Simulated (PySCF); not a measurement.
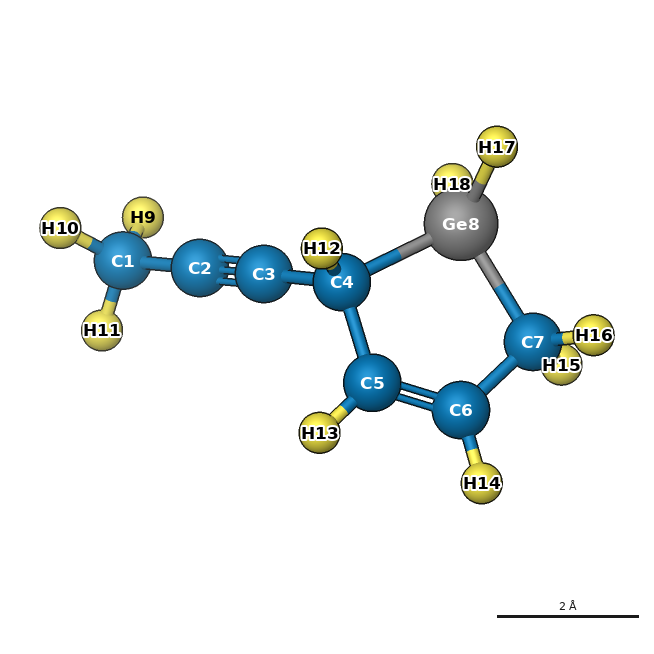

The atoms are numbered. The geometry was computed by an optimisation with PBE0-D3(BJ)/def2-SVP. No frequency run is at hand to confirm it as a minimum.

Question: Describe the coordination of atom 1.

Answer: C1 has 4 neighbours (C2 at 1.45, H9 at 1.10, H10 at 1.10, H11 at 1.10 Å); the arrangement is tetrahedral.

Question: How are the neighbours of atom 5 arranged?

Answer: C5 has 3 neighbours (C4 at 1.51, C6 at 1.34, H13 at 1.10 Å); the arrangement is trigonal planar.

Question: Describe the coordination of atom 2.

Answer: C2 has 2 neighbours (C1 at 1.45, C3 at 1.21 Å); the arrangement is linear.

Question: Describe the coordination of atom 3.

Answer: C3 has 2 neighbours (C2 at 1.21, C4 at 1.45 Å); the arrangement is linear.

Question: What is the dihedral angle C3–C4–C5–C6?

Answer: 122° in size, that is anticlinal.

The PBE0-D3(BJ)/def2-SVP geometry optimisation behind this (18 atoms in its input) took 3.6 min of wall time on one thread of Arm Neoverse N1, with a peak memory of 0.8 GiB. The host was shared, so the time is rough.
